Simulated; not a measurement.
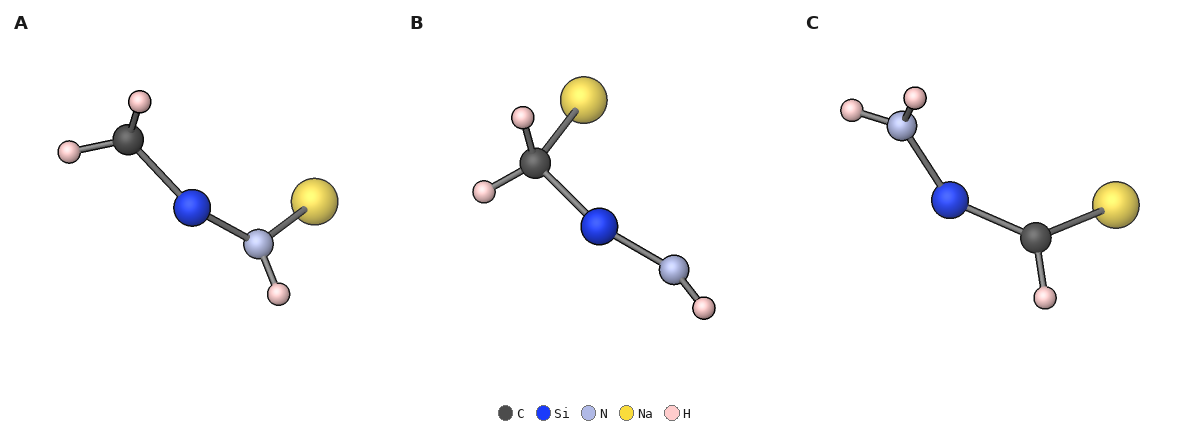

3 stationary structures of one formula. State: charge +1, singlet. Geometries: PBE0-D4/def2-TZVP. Electronic energies: RHF-CCSD(T) (frozen core)/def2-TZVPP, without zero-point energy. No frequency run is at hand to confirm each as a minimum. Each is one conformer, not always the lowest.

Which structure is the most stable?

A is lowest (Cs); B lies 0.292 eV above it (Cs), C lies 0.573 eV above it (C1).

Timing: 3 timed runs behind this (CCSD(T)/def2-TZVPP; inputs of 7 atoms) needed 66 to 69 s of wall time each, on 2 threads of Arm Neoverse V1. The hosts were shared, and the program was a development build.
